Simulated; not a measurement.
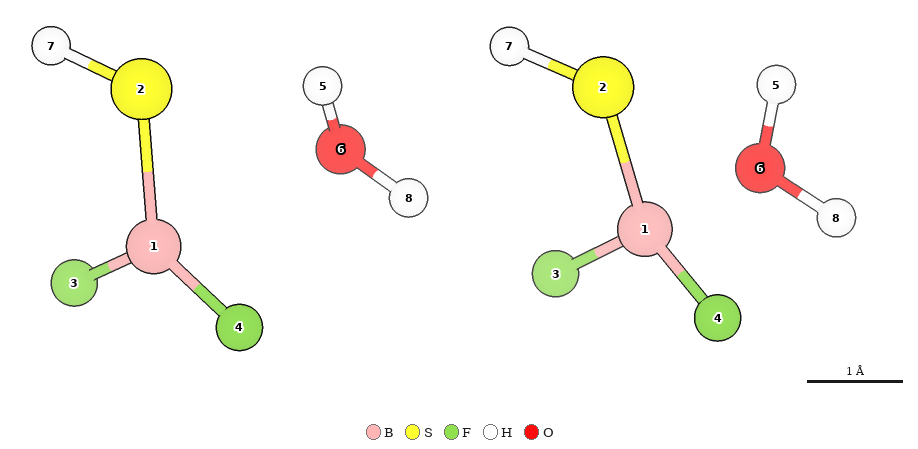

Two geometries of BH$_{3}$SOF$_{2}$, drawn at one scale. One is the start of a relaxation, the other its converged end. A ball-and-stick model, seen at a tilt.

Theory: UKS PBE0-D4/cc-pVDZ. Settings: collinear spin; force threshold 0.03 eV/Å; at most 50 steps.

Which geometry has the lower energy?

Answer. The right one is the relaxed one. The run was meant to prepare an end point of a later path (reaction) calculation, from a guessed geometry; whether the relaxed structure still is that end point isn't judged here. After 8 geometry steps the energy has fallen by 24.2 kJ/mol. Largest force component: 0.91 eV/Å at the start, 0.025 eV/Å at the end. The largest move after the best rigid fit is that of O6, 0.57 Å. Largest moves by element: O 0.57 Å, B 0.46 Å, H 0.40 Å, F 0.29 Å, S 0.04 Å. Near-neighbour distances that change, for instance: B1–O6 2.796 → 1.768 Å, B1–F4 1.328 → 1.367 Å, B1–F3 1.322 → 1.352 Å, B1–S2 1.860 → 1.882 Å. Bond angles that change, for instance: S2–B1–F3 122.5° → 117.8°, H5–O6–H8 102.6° → 106.1°, F3–B1–F4 119.8° → 116.6°.

Limits of the set-up: the start holds two separate molecules, 2.7 Å apart at their closest, whose relative position is a soft coordinate.

Run time: the PBE0-D4/cc-pVDZ relaxation behind this (8 atoms in its input) took 36 s (wall time) on 2 threads of Arm Neoverse V1, with a peak memory of 0.25 GiB. The command was `dft run input.yaml --threads 2 --pin off --max-ram 3072MiB --backend cpu --events-out ev --progress --plain --runs-dir out`. The host was shared, so the time is rough. The program was a development build.
